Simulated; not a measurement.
# ZrNH$_{5}$BrClO$_{2}$: molecular dynamics (part 1 of 4)

System: ZrNH$_{5}$BrClO$_{2}$.
Method: RHF/def2-SVP.

It belongs to a series of runs on one base structure; here: dynamics from the highest image of the converged band. Figures and captions count atoms from 1; the log counts them from 0 in places.

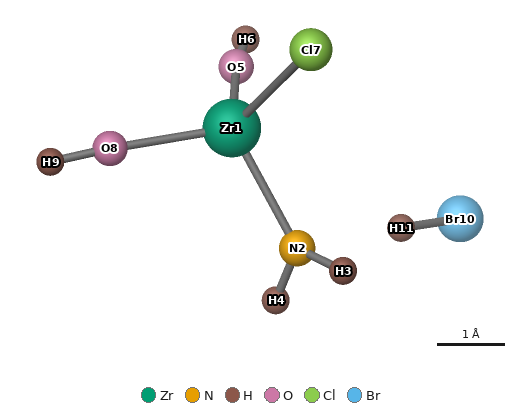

*The structure as given in the input (ball-and-stick view, seen at a tilt; atoms are numbered from 1 in the order of the input). Sticks mark near contacts.*

Bond lengths as drawn: Br–H 1.42 Å, Cl–Zr 2.41 Å, H–N 1.01 Å, H–O 0.94 Å, N–Zr 2.06 Å and O–Zr 1.91 to 1.92 Å.

Input
```yaml
crystal:
  periodic: [false, false, false]
  atoms:
    - { symbol: Zr, position_ang: [-0.412357, -0.287005, 0.095225] }
    - { symbol: "N", position_ang: [-0.178212, 0.265354, 2.07106] }
    - { symbol: H, position_ang: [-0.809791, 0.884408, 2.553698] }
    - { symbol: H, position_ang: [0.347839, -0.239886, 2.765001] }
    - { symbol: O, position_ang: [1.272503, -0.077295, -0.787244] }
    - { symbol: H, position_ang: [2.116393, 0.120463, -1.152269] }
    - { symbol: Cl, position_ang: [-2.100255, 1.187775, -0.794566] }
    - { symbol: O, position_ang: [-0.954122, -2.121694, -0.009268] }
    - { symbol: H, position_ang: [-1.185687, -3.032659, -0.010737] }
    - { symbol: Br, position_ang: [2.667579, 2.654892, 2.183579] }
    - { symbol: H, position_ang: [1.538611, 1.798049, 2.120023] }
basis:
  gaussian: { orbitals: def2-SVP }
hamiltonian:
  xc: hf
md:
  timestep: 0.5
  n_steps: 200
  ensemble: nve
  temperature: 300.0
  initial_velocities: maxwell_boltzmann
  seed: 4007
```

Hardware: 4 threads of Arm Neoverse V1, 24 GiB of memory available, shared host.

Run as:
```bash
dft run input.yaml --threads 4 --pin off --max-ram 5120MiB --backend cpu --events-out ev --progress --plain --runs-dir out
```

Output
```
Engine: dft, aarch64-unknown-linux-gnu
Functional definition: HF
  exchange = exact_x
  correlation = 0
1558 factors; integrals over basis functions are off by at most 5.5e-4 eV
mean field evaluation 1: about -89386.7445 eV, gradient 6.1e1 eV
mean field evaluation 2: about -89386.8459 eV, gradient 6.1e1 eV
mean field evaluation 4: about -89394.1727 eV, gradient 3.7e0 eV
mean field evaluation 8: about -89394.2426 eV, gradient 1.2e-1 eV
mean field -89394.24266659 eV, -3285.1778244032 hartree, gradient 7.7e-5 eV, S^2 0.000000; 0 other end points of the search recorded, 0 dependent functions left out
the calculation of the forces begins
reference -89394.24266659 eV, -3285.1778244032 hartree; 46, 46 occupied and 102, 102 virtual orbitals, 1558 factors
md step     0: t =     0.00 fs  T =   300.0 K  F+E_penalty+E_count = -89394.24266659 eV  E_kin = 0.349002 eV  conserved = -89393.89366459 eV  (38 SCF iters)
these checks for a lower state are left out or cut short: starts, cluster_reference, orbital_swaps, neighbouring_geometries, increment
1558 factors; integrals over basis functions are off by at most 4.9e-4 eV
mean field evaluation 16: about -89394.2319 eV, gradient 1.3e-3 eV
mean field -89394.23188173 eV, -3285.1774280668 hartree, gradient 1.1e-5 eV, S^2 0.000000; 0 other end points of the search recorded, 0 dependent functions left out
the calculation of the forces begins
reference -89394.23188173 eV, -3285.1774280668 hartree; 46, 46 occupied and 102, 102 virtual orbitals, 1558 factors
md step     1: t =     0.50 fs  T =   291.0 K  F+E_penalty+E_count = -89394.23188173 eV  E_kin = 0.338564 eV  conserved = -89393.89331764 eV  (40 SCF iters)
[... from here on the SCF iterations and repeated set-up lines of each step are left out, up to the last step ...]
md step     2: t =     1.00 fs  T =   268.4 K  F+E_penalty+E_count = -89394.20451962 eV  E_kin = 0.312190 eV  conserved = -89393.89232968 eV  (40 SCF iters)
md step     3: t =     1.50 fs  T =   244.6 K  F+E_penalty+E_count = -89394.17584967 eV  E_kin = 0.284526 eV  conserved = -89393.89132385 eV  (39 SCF iters)
md step     4: t =     2.00 fs  T =   232.3 K  F+E_penalty+E_count = -89394.16122194 eV  E_kin = 0.270217 eV  conserved = -89393.89100473 eV  (40 SCF iters)
md step     5: t =     2.50 fs  T =   235.6 K  F+E_penalty+E_count = -89394.16558493 eV  E_kin = 0.274036 eV  conserved = -89393.89154861 eV  (40 SCF iters)
md step     6: t =     3.00 fs  T =   247.9 K  F+E_penalty+E_count = -89394.18082322 eV  E_kin = 0.288352 eV  conserved = -89393.89247112 eV  (40 SCF iters)
md step     7: t =     3.50 fs  T =   257.6 K  F+E_penalty+E_count = -89394.19280312 eV  E_kin = 0.299673 eV  conserved = -89393.89313022 eV  (41 SCF iters)
md step     8: t =     4.00 fs  T =   256.0 K  F+E_penalty+E_count = -89394.19105709 eV  E_kin = 0.297832 eV  conserved = -89393.89322487 eV  (41 SCF iters)
md step     9: t =     4.50 fs  T =   241.4 K  F+E_penalty+E_count = -89394.17372249 eV  E_kin = 0.280881 eV  conserved = -89393.89284126 eV  (41 SCF iters)
md step    10: t =     5.00 fs  T =   218.6 K  F+E_penalty+E_count = -89394.14657825 eV  E_kin = 0.254344 eV  conserved = -89393.89223418 eV  (41 SCF iters)
md step    11: t =     5.50 fs  T =   195.5 K  F+E_penalty+E_count = -89394.11913069 eV  E_kin = 0.227462 eV  conserved = -89393.89166833 eV  (41 SCF iters)
md step    12: t =     6.00 fs  T =   179.6 K  F+E_penalty+E_count = -89394.10027933 eV  E_kin = 0.208900 eV  conserved = -89393.89137910 eV  (40 SCF iters)
md step    13: t =     6.50 fs  T =   174.4 K  F+E_penalty+E_count = -89394.09447273 eV  E_kin = 0.202936 eV  conserved = -89393.89153720 eV  (41 SCF iters)
md step    14: t =     7.00 fs  T =   177.9 K  F+E_penalty+E_count = -89394.09913784 eV  E_kin = 0.207008 eV  conserved = -89393.89212967 eV  (41 SCF iters)
md step    15: t =     7.50 fs  T =   182.5 K  F+E_penalty+E_count = -89394.10514950 eV  E_kin = 0.212299 eV  conserved = -89393.89285025 eV  (41 SCF iters)
md step    16: t =     8.00 fs  T =   179.2 K  F+E_penalty+E_count = -89394.10170572 eV  E_kin = 0.208505 eV  conserved = -89393.89320074 eV  (41 SCF iters)
md step    17: t =     8.50 fs  T =   164.1 K  F+E_penalty+E_count = -89394.08380796 eV  E_kin = 0.190951 eV  conserved = -89393.89285665 eV  (40 SCF iters)
md step    18: t =     9.00 fs  T =   141.7 K  F+E_penalty+E_count = -89394.05686253 eV  E_kin = 0.164836 eV  conserved = -89393.89202683 eV  (39 SCF iters)
md step    19: t =     9.50 fs  T =   122.0 K  F+E_penalty+E_count = -89394.03334616 eV  E_kin = 0.141975 eV  conserved = -89393.89137096 eV  (41 SCF iters)
md step    20: t =    10.00 fs  T =   113.2 K  F+E_penalty+E_count = -89394.02305257 eV  E_kin = 0.131651 eV  conserved = -89393.89140162 eV  (41 SCF iters)
md step    21: t =    10.50 fs  T =   114.8 K  F+E_penalty+E_count = -89394.02558946 eV  E_kin = 0.133598 eV  conserved = -89393.89199176 eV  (41 SCF iters)
md step    22: t =    11.00 fs  T =   119.9 K  F+E_penalty+E_count = -89394.03209946 eV  E_kin = 0.139520 eV  conserved = -89393.89257983 eV  (41 SCF iters)
md step    23: t =    11.50 fs  T =   120.9 K  F+E_penalty+E_count = -89394.03344015 eV  E_kin = 0.140690 eV  conserved = -89393.89275032 eV  (41 SCF iters)
md step    24: t =    12.00 fs  T =   115.2 K  F+E_penalty+E_count = -89394.02657305 eV  E_kin = 0.134070 eV  conserved = -89393.89250310 eV  (40 SCF iters)
md step    25: t =    12.50 fs  T =   105.6 K  F+E_penalty+E_count = -89394.01492394 eV  E_kin = 0.122826 eV  conserved = -89393.89209815 eV  (41 SCF iters)
md step    26: t =    13.00 fs  T =    97.0 K  F+E_penalty+E_count = -89394.00462611 eV  E_kin = 0.112829 eV  conserved = -89393.89179745 eV  (41 SCF iters)
md step    27: t =    13.50 fs  T =    93.5 K  F+E_penalty+E_count = -89394.00045333 eV  E_kin = 0.108725 eV  conserved = -89393.89172818 eV  (41 SCF iters)
md step    28: t =    14.00 fs  T =    96.1 K  F+E_penalty+E_count = -89394.00368226 eV  E_kin = 0.111801 eV  conserved = -89393.89188136 eV  (41 SCF iters)
md step    29: t =    14.50 fs  T =   103.1 K  F+E_penalty+E_count = -89394.01208661 eV  E_kin = 0.119915 eV  conserved = -89393.89217112 eV  (41 SCF iters)
md step    30: t =    15.00 fs  T =   110.7 K  F+E_penalty+E_count = -89394.02126964 eV  E_kin = 0.128794 eV  conserved = -89393.89247556 eV  (41 SCF iters)
md step    31: t =    15.50 fs  T =   115.2 K  F+E_penalty+E_count = -89394.02670206 eV  E_kin = 0.134068 eV  conserved = -89393.89263443 eV  (41 SCF iters)
md step    32: t =    16.00 fs  T =   115.0 K  F+E_penalty+E_count = -89394.02630814 eV  E_kin = 0.133822 eV  conserved = -89393.89248573 eV  (41 SCF iters)
md step    33: t =    16.50 fs  T =   112.4 K  F+E_penalty+E_count = -89394.02278016 eV  E_kin = 0.130743 eV  conserved = -89393.89203716 eV  (41 SCF iters)
md step    34: t =    17.00 fs  T =   113.0 K  F+E_penalty+E_count = -89394.02309420 eV  E_kin = 0.131478 eV  conserved = -89393.89161643 eV  (40 SCF iters)
md step    35: t =    17.50 fs  T =   121.9 K  F+E_penalty+E_count = -89394.03344682 eV  E_kin = 0.141793 eV  conserved = -89393.89165413 eV  (41 SCF iters)
md step    36: t =    18.00 fs  T =   138.3 K  F+E_penalty+E_count = -89394.05303469 eV  E_kin = 0.160832 eV  conserved = -89393.89220272 eV  (41 SCF iters)
md step    37: t =    18.50 fs  T =   155.2 K  F+E_penalty+E_count = -89394.07342447 eV  E_kin = 0.180601 eV  conserved = -89393.89282305 eV  (41 SCF iters)
md step    38: t =    19.00 fs  T =   165.0 K  F+E_penalty+E_count = -89394.08500138 eV  E_kin = 0.191974 eV  conserved = -89393.89302738 eV  (39 SCF iters)
md step    39: t =    19.50 fs  T =   164.7 K  F+E_penalty+E_count = -89394.08428578 eV  E_kin = 0.191587 eV  conserved = -89393.89269917 eV  (41 SCF iters)
md step    40: t =    20.00 fs  T =   158.0 K  F+E_penalty+E_count = -89394.07593577 eV  E_kin = 0.183847 eV  conserved = -89393.89208895 eV  (41 SCF iters)
md step    41: t =    20.50 fs  T =   152.6 K  F+E_penalty+E_count = -89394.06914285 eV  E_kin = 0.177580 eV  conserved = -89393.89156303 eV  (41 SCF iters)
md step    42: t =    21.00 fs  T =   155.3 K  F+E_penalty+E_count = -89394.07200616 eV  E_kin = 0.180615 eV  conserved = -89393.89139141 eV  (41 SCF iters)
md step    43: t =    21.50 fs  T =   168.1 K  F+E_penalty+E_count = -89394.08722278 eV  E_kin = 0.195562 eV  conserved = -89393.89166076 eV  (40 SCF iters)
md step    44: t =    22.00 fs  T =   187.7 K  F+E_penalty+E_count = -89394.11065890 eV  E_kin = 0.218396 eV  conserved = -89393.89226243 eV  (41 SCF iters)
md step    45: t =    22.50 fs  T =   206.4 K  F+E_penalty+E_count = -89394.13308433 eV  E_kin = 0.240165 eV  conserved = -89393.89291982 eV  (41 SCF iters)
md step    46: t =    23.00 fs  T =   216.0 K  F+E_penalty+E_count = -89394.14458164 eV  E_kin = 0.251312 eV  conserved = -89393.89327006 eV  (41 SCF iters)
md step    47: t =    23.50 fs  T =   212.5 K  F+E_penalty+E_count = -89394.14019315 eV  E_kin = 0.247158 eV  conserved = -89393.89303489 eV  (40 SCF iters)
md step    48: t =    24.00 fs  T =   199.2 K  F+E_penalty+E_count = -89394.12401951 eV  E_kin = 0.231763 eV  conserved = -89393.89225637 eV  (39 SCF iters)
md step    49: t =    24.50 fs  T =   186.4 K  F+E_penalty+E_count = -89394.10825713 eV  E_kin = 0.216846 eV  conserved = -89393.89141159 eV  (40 SCF iters)
md step    50: t =    25.00 fs  T =   184.5 K  F+E_penalty+E_count = -89394.10577270 eV  E_kin = 0.214619 eV  conserved = -89393.89115382 eV  (40 SCF iters)
md step    51: t =    25.50 fs  T =   196.5 K  F+E_penalty+E_count = -89394.12037977 eV  E_kin = 0.228641 eV  conserved = -89393.89173910 eV  (40 SCF iters)
md step    52: t =    26.00 fs  T =   215.2 K  F+E_penalty+E_count = -89394.14313899 eV  E_kin = 0.250405 eV  conserved = -89393.89273404 eV  (40 SCF iters)
md step    53: t =    26.50 fs  T =   228.1 K  F+E_penalty+E_count = -89394.15876216 eV  E_kin = 0.265355 eV  conserved = -89393.89340715 eV  (40 SCF iters)
md step    54: t =    27.00 fs  T =   226.2 K  F+E_penalty+E_count = -89394.15654139 eV  E_kin = 0.263189 eV  conserved = -89393.89335263 eV  (40 SCF iters)
md step    55: t =    27.50 fs  T =   209.8 K  F+E_penalty+E_count = -89394.13675177 eV  E_kin = 0.244058 eV  conserved = -89393.89269373 eV  (39 SCF iters)
md step    56: t =    28.00 fs  T =   186.8 K  F+E_penalty+E_count = -89394.10915943 eV  E_kin = 0.217309 eV  conserved = -89393.89185023 eV  (41 SCF iters)
md step    57: t =    28.50 fs  T =   168.0 K  F+E_penalty+E_count = -89394.08671936 eV  E_kin = 0.195482 eV  conserved = -89393.89123723 eV  (41 SCF iters)
md step    58: t =    29.00 fs  T =   161.5 K  F+E_penalty+E_count = -89394.07901669 eV  E_kin = 0.187910 eV  conserved = -89393.89110643 eV  (40 SCF iters)
md step    59: t =    29.50 fs  T =   169.0 K  F+E_penalty+E_count = -89394.08815339 eV  E_kin = 0.196647 eV  conserved = -89393.89150608 eV  (41 SCF iters)
md step    60: t =    30.00 fs  T =   185.4 K  F+E_penalty+E_count = -89394.10791989 eV  E_kin = 0.215636 eV  conserved = -89393.89228417 eV  (40 SCF iters)
md step    61: t =    30.50 fs  T =   200.4 K  F+E_penalty+E_count = -89394.12628708 eV  E_kin = 0.233185 eV  conserved = -89393.89310222 eV  (39 SCF iters)
md step    62: t =    31.00 fs  T =   204.0 K  F+E_penalty+E_count = -89394.13086143 eV  E_kin = 0.237349 eV  conserved = -89393.89351238 eV  (39 SCF iters)
md step    63: t =    31.50 fs  T =   191.4 K  F+E_penalty+E_count = -89394.11583304 eV  E_kin = 0.222656 eV  conserved = -89393.89317702 eV  (39 SCF iters)
md step    64: t =    32.00 fs  T =   167.3 K  F+E_penalty+E_count = -89394.08686772 eV  E_kin = 0.194680 eV  conserved = -89393.89218792 eV  (40 SCF iters)
md step    65: t =    32.50 fs  T =   144.5 K  F+E_penalty+E_count = -89394.05929132 eV  E_kin = 0.168110 eV  conserved = -89393.89118127 eV  (40 SCF iters)
md step    66: t =    33.00 fs  T =   135.3 K  F+E_penalty+E_count = -89394.04834609 eV  E_kin = 0.157429 eV  conserved = -89393.89091712 eV  (40 SCF iters)
md step    67: t =    33.50 fs  T =   143.0 K  F+E_penalty+E_count = -89394.05797171 eV  E_kin = 0.166386 eV  conserved = -89393.89158587 eV  (40 SCF iters)
md step    68: t =    34.00 fs  T =   159.4 K  F+E_penalty+E_count = -89394.07802387 eV  E_kin = 0.185393 eV  conserved = -89393.89263124 eV  (39 SCF iters)
md step    69: t =    34.50 fs  T =   171.2 K  F+E_penalty+E_count = -89394.09242518 eV  E_kin = 0.199124 eV  conserved = -89393.89330122 eV  (39 SCF iters)
md step    70: t =    35.00 fs  T =   169.5 K  F+E_penalty+E_count = -89394.09046513 eV  E_kin = 0.197219 eV  conserved = -89393.89324627 eV  (40 SCF iters)
md step    71: t =    35.50 fs  T =   154.5 K  F+E_penalty+E_count = -89394.07241804 eV  E_kin = 0.179792 eV  conserved = -89393.89262616 eV  (40 SCF iters)
md step    72: t =    36.00 fs  T =   133.8 K  F+E_penalty+E_count = -89394.04745812 eV  E_kin = 0.155604 eV  conserved = -89393.89185424 eV  (40 SCF iters)
md step    73: t =    36.50 fs  T =   117.0 K  F+E_penalty+E_count = -89394.02740620 eV  E_kin = 0.136085 eV  conserved = -89393.89132072 eV  (41 SCF iters)
md step    74: t =    37.00 fs  T =   111.2 K  F+E_penalty+E_count = -89394.02056843 eV  E_kin = 0.129321 eV  conserved = -89393.89124696 eV  (41 SCF iters)
md step    75: t =    37.50 fs  T =   117.3 K  F+E_penalty+E_count = -89394.02813856 eV  E_kin = 0.136492 eV  conserved = -89393.89164671 eV  (41 SCF iters)
md step    76: t =    38.00 fs  T =   130.3 K  F+E_penalty+E_count = -89394.04395336 eV  E_kin = 0.151620 eV  conserved = -89393.89233312 eV  (41 SCF iters)
md step    77: t =    38.50 fs  T =   141.5 K  F+E_penalty+E_count = -89394.05751625 eV  E_kin = 0.164557 eV  conserved = -89393.89295923 eV  (40 SCF iters)
md step    78: t =    39.00 fs  T =   143.0 K  F+E_penalty+E_count = -89394.05949687 eV  E_kin = 0.166354 eV  conserved = -89393.89314259 eV  (39 SCF iters)
md step    79: t =    39.50 fs  T =   133.1 K  F+E_penalty+E_count = -89394.04755157 eV  E_kin = 0.154842 eV  conserved = -89393.89270969 eV  (39 SCF iters)
md step    80: t =    40.00 fs  T =   117.6 K  F+E_penalty+E_count = -89394.02868549 eV  E_kin = 0.136761 eV  conserved = -89393.89192440 eV  (39 SCF iters)
md step    81: t =    40.50 fs  T =   106.3 K  F+E_penalty+E_count = -89394.01502116 eV  E_kin = 0.123640 eV  conserved = -89393.89138096 eV  (40 SCF iters)
md step    82: t =    41.00 fs  T =   106.1 K  F+E_penalty+E_count = -89394.01490147 eV  E_kin = 0.123409 eV  conserved = -89393.89149222 eV  (40 SCF iters)
md step    83: t =    41.50 fs  T =   115.8 K  F+E_penalty+E_count = -89394.02678089 eV  E_kin = 0.134677 eV  conserved = -89393.89210407 eV  (40 SCF iters)
md step    84: t =    42.00 fs  T =   127.8 K  F+E_penalty+E_count = -89394.04136851 eV  E_kin = 0.148657 eV  conserved = -89393.89271129 eV  (40 SCF iters)
md step    85: t =    42.50 fs  T =   134.2 K  F+E_penalty+E_count = -89394.04909601 eV  E_kin = 0.156156 eV  conserved = -89393.89294004 eV  (40 SCF iters)
md step    86: t =    43.00 fs  T =   131.7 K  F+E_penalty+E_count = -89394.04598420 eV  E_kin = 0.153241 eV  conserved = -89393.89274343 eV  (41 SCF iters)
md step    87: t =    43.50 fs  T =   122.4 K  F+E_penalty+E_count = -89394.03468735 eV  E_kin = 0.142394 eV  conserved = -89393.89229312 eV  (41 SCF iters)
md step    88: t =    44.00 fs  T =   111.9 K  F+E_penalty+E_count = -89394.02196188 eV  E_kin = 0.130129 eV  conserved = -89393.89183336 eV  (41 SCF iters)
md step    89: t =    44.50 fs  T =   105.9 K  F+E_penalty+E_count = -89394.01480910 eV  E_kin = 0.123222 eV  conserved = -89393.89158744 eV  (41 SCF iters)
md step    90: t =    45.00 fs  T =   107.7 K  F+E_penalty+E_count = -89394.01691992 eV  E_kin = 0.125234 eV  conserved = -89393.89168558 eV  (41 SCF iters)
md step    91: t =    45.50 fs  T =   115.7 K  F+E_penalty+E_count = -89394.02666678 eV  E_kin = 0.134568 eV  conserved = -89393.89209907 eV  (40 SCF iters)
md step    92: t =    46.00 fs  T =   124.7 K  F+E_penalty+E_count = -89394.03766666 eV  E_kin = 0.145055 eV  conserved = -89393.89261122 eV  (41 SCF iters)
md step    93: t =    46.50 fs  T =   128.4 K  F+E_penalty+E_count = -89394.04224954 eV  E_kin = 0.149366 eV  conserved = -89393.89288316 eV  (41 SCF iters)
md step    94: t =    47.00 fs  T =   123.8 K  F+E_penalty+E_count = -89394.03666063 eV  E_kin = 0.144008 eV  conserved = -89393.89265226 eV  (40 SCF iters)
md step    95: t =    47.50 fs  T =   114.2 K  F+E_penalty+E_count = -89394.02482120 eV  E_kin = 0.132816 eV  conserved = -89393.89200530 eV  (41 SCF iters)
md step    96: t =    48.00 fs  T =   107.7 K  F+E_penalty+E_count = -89394.01669889 eV  E_kin = 0.125251 eV  conserved = -89393.89144764 eV  (40 SCF iters)
md step    97: t =    48.50 fs  T =   111.0 K  F+E_penalty+E_count = -89394.02066622 eV  E_kin = 0.129157 eV  conserved = -89393.89150928 eV  (40 SCF iters)
md step    98: t =    49.00 fs  T =   123.4 K  F+E_penalty+E_count = -89394.03579126 eV  E_kin = 0.143608 eV  conserved = -89393.89218344 eV  (40 SCF iters)
md step    99: t =    49.50 fs  T =   136.7 K  F+E_penalty+E_count = -89394.05198061 eV  E_kin = 0.159081 eV  conserved = -89393.89289964 eV  (40 SCF iters)
md step   100: t =    50.00 fs  T =   142.0 K  F+E_penalty+E_count = -89394.05829770 eV  E_kin = 0.165199 eV  conserved = -89393.89309915 eV  (40 SCF iters)
md step   101: t =    50.50 fs  T =   136.4 K  F+E_penalty+E_count = -89394.05133059 eV  E_kin = 0.158625 eV  conserved = -89393.89270511 eV  (40 SCF iters)
md step   102: t =    51.00 fs  T =   124.3 K  F+E_penalty+E_count = -89394.03667289 eV  E_kin = 0.144618 eV  conserved = -89393.89205450 eV  (40 SCF iters)
md step   103: t =    51.50 fs  T =   113.9 K  F+E_penalty+E_count = -89394.02410353 eV  E_kin = 0.132556 eV  conserved = -89393.89154785 eV  (41 SCF iters)
md step   104: t =    52.00 fs  T =   111.8 K  F+E_penalty+E_count = -89394.02147359 eV  E_kin = 0.130069 eV  conserved = -89393.89140430 eV  (41 SCF iters)
md step   105: t =    52.50 fs  T =   119.9 K  F+E_penalty+E_count = -89394.03110316 eV  E_kin = 0.139462 eV  conserved = -89393.89164127 eV  (41 SCF iters)
md step   106: t =    53.00 fs  T =   135.1 K  F+E_penalty+E_count = -89394.04930638 eV  E_kin = 0.157154 eV  conserved = -89393.89215200 eV  (41 SCF iters)
```

The run behind this (11 atoms in its input) took 7.3 min on 4 threads of Arm Neoverse V1. The machine was shared, so the time is rough. The program was a development build.
